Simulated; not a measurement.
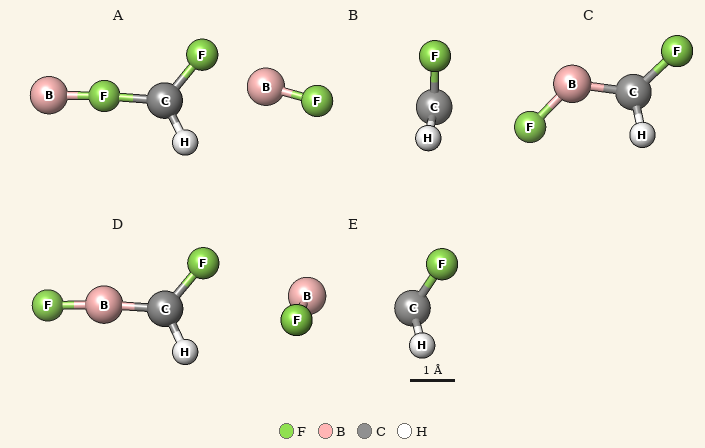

5 geometries from one relaxation of CHBF2, in shuffled order. Style: ball-and-stick. Shown face on.



Method: RKS PBE-D4/def2-SVP. Set-up: force threshold 0.03 eV/Å; at most 250 steps.

**Order the frames from highest to lowest energy.**

A, B, E, C, D. They are steps 0, 9, 23, 28, 38, at +769.5 kJ/mol, +377.3 kJ/mol, +344.1 kJ/mol, +105.0 kJ/mol relative to the last. The atom that moves furthest after the best rigid fit is an F atom (1.31 Å). Largest moves by element: F 1.31 Å, B 1.27 Å, C 0.02 Å, H 0.01 Å. Some distances before and after: C–F 1.394 → 2.706 Å, B–C 2.674 → 1.411 Å, C–H 1.085 → 1.106 Å, B–F 1.281 → 1.297 Å. New bonds form: B–C (2.67 → 1.41 Å). Bonds break: C–F (1.39 → 2.71 Å). Over 35 accepted moves (38 points after the start) the energy falls by 769.5 kJ/mol. Largest force component: 4.3 eV/Å at the start, 0.021 eV/Å at the end. The line search rejected the trial steps at points 13, 15, 35 of the run, counted from 0. Cost: 26 s on 2 threads of Intel Xeon Platinum 8488C, on a shared host.
